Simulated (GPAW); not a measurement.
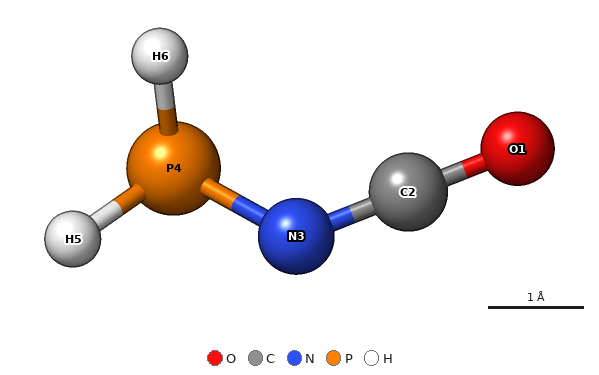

Figure 1. The input geometry (ball-and-stick view, seen at a tilt; atoms are numbered from 1 in the order of the input).

# Run report: CH₂NOP, property calculation

CH₂NOP, SMILES O=C=NP, computed with vdW-DF-cx/real-space grid, scalar-relativistic datasets (GPAW 26.7.0).

The geometry comes from this level: UFF from SMILES.

### Log
```
Energy                  -20.49065 eV
Forces (eV/Ang)
O    -4.0224   -2.3360    0.6110
C     0.8441    0.8019   -0.3746
N     2.8970    1.7474   -0.5583
P     0.3739   -0.3793    0.6258
H     0.1814    0.3621   -0.0590
H    -0.2834   -0.2089   -0.2023
Dipole: 2.227 D
HOMO = -6.525 eV
LUMO                    -2.413 eV
Gap                     4.112 eV
```

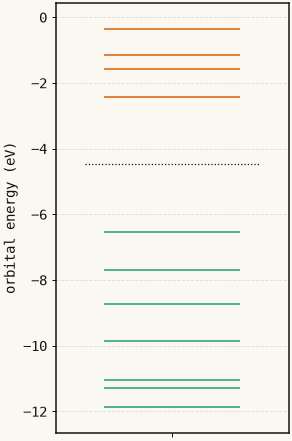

Figure 2. Orbital energies near the frontier; the dotted line parts filled from empty levels, and levels within 0.02 eV of each other stand side by side. Highest filled −6.53 eV, lowest empty −2.41 eV, 4.12 eV apart.

The run was set up as follows.

### Input file (calc.py)
```python
import numpy as np
from ase import Atoms
from ase.io import write
from ase.units import Debye
from gpaw import FD, GPAW
from gpaw.utilities.adjust_cell import adjust_cell
from rdkit import Chem
from rdkit.Chem import AllChem

rd = Chem.AddHs(Chem.MolFromSmiles('O=C=NP'))
AllChem.EmbedMolecule(rd, randomSeed=615)
AllChem.UFFOptimizeMolecule(rd)
atoms = Atoms([a.GetSymbol() for a in rd.GetAtoms()], positions=rd.GetConformer().GetPositions())
write('start.xyz', atoms)
adjust_cell(atoms, 4.5, h=0.18)

calculator = GPAW(mode=FD(nn=4),
                  eigensolver={'name': 'ppcg', 'niter': 2},
                  xc={'name': 'vdW-DF-cx', 'backend': 'libvdwxc'},
                  h=0.18,
                  maxiter=100,
                  txt='CH2NOP.txt')
atoms.calc = calculator

energy = atoms.get_potential_energy()
print(f'Energy                  {energy:.5f} eV')
forces = atoms.get_forces()
print('Forces (eV/Ang)')
for symbol, f in zip(atoms.symbols, forces):
    print(f'{symbol:2} {f[0]:9.4f} {f[1]:9.4f} {f[2]:9.4f}')
dipole = atoms.get_dipole_moment() / Debye
print(f'Dipole: {np.linalg.norm(dipole):.3f} D')
homo, lumo = calculator.get_homo_lumo()
print(f'HOMO = {homo:.3f} eV')
print(f'LUMO                    {lumo:.3f} eV')
print(f'Gap                     {lumo - homo:.3f} eV')
```

Command:
```bash
OMP_NUM_THREADS=1 python calc.py
```

### Results in brief

```csv
quantity,value
outcome,converged
energy relative to the program's reference atoms,−20.4906 eV
largest force,4.691 eV/Å
HOMO,−6.53 eV
LUMO,−2.41 eV
dipole moment,2.23 D
hardware,"1 thread of Arm Neoverse V2, 24 GiB of memory available, shared host"
wall time,56 s
peak memory,1.2 GiB
```

### Notes

Settings noted for this run: nn set to 4; solver set to ppcg; niter set to 2.
